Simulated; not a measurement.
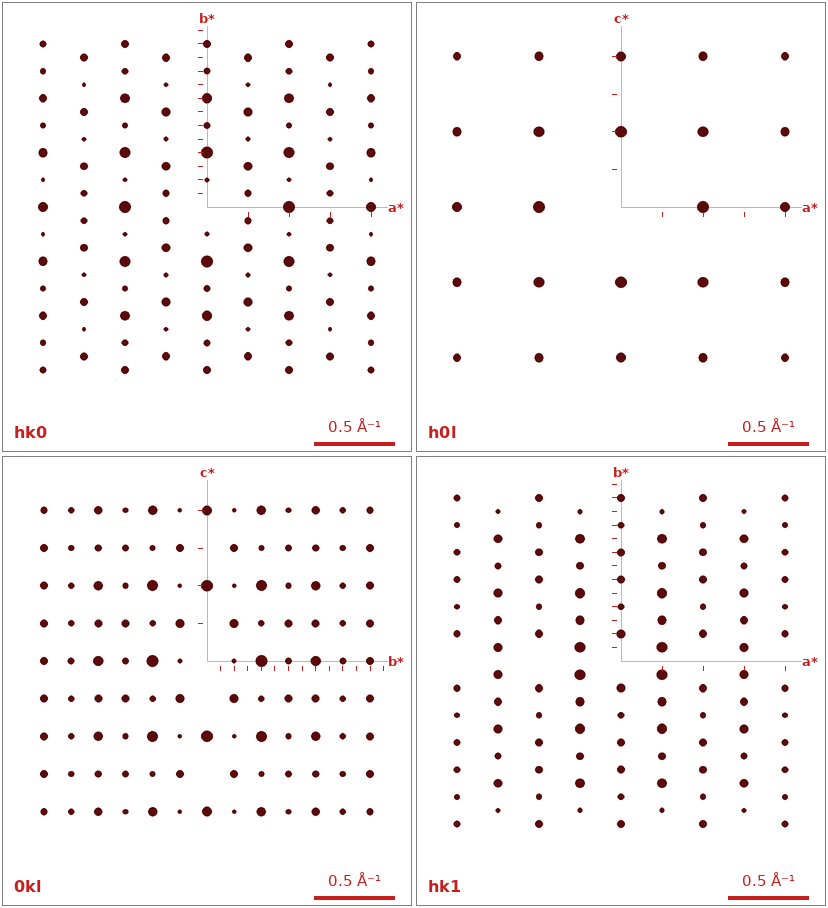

Four undistorted layers of reciprocal space, calculated for a single crystal (X-rays, kinematic |F|², B = 0.5 Å²). Tick marks count the reciprocal lattice steps of the conventional cell along each axis.

The compound is CmSe. Structure: the input geometry of an electronic-structure calculation (not necessarily at equilibrium); the starting structure was generated, so it need not be a known form of this composition.

Q: What cell do the layers give?

A: a* = 0.258, b* = 0.085, c* = 0.237 Å⁻¹; the cell is orthorhombic with a = 3.88 Å, b = 11.71 Å, c = 4.22 Å.

Q: Which reflection conditions do the layers show?

A: Reflections are present only under these conditions. hkl: h + k = 2n; hk0: h + k = 2n; h0l: h = 2n, l = 2n; 0kl: k = 2n; h00: h = 2n; 0k0: k = 2n; 00l: l = 2n. The lattice is C-centred (C).

Q: Which space groups fit?

A: The intensities have Laue symmetry mmm (the hk0 layer shows 2mm, hk1 shows 2mm). With these conditions the candidates are Cmc2_1 (No. 36), C2cm (No. 40), Cmcm (No. 63) (symbols for these axes; some are non-standard settings). Diffraction geometry alone does not choose among them; the structure has Cmcm.

Cost: the PBEsol fixed-volume relaxation behind this (4 atoms in its input) was stopped at its time limit after 67 s of wall time on 4 threads (processor not recorded). The program was a development build.
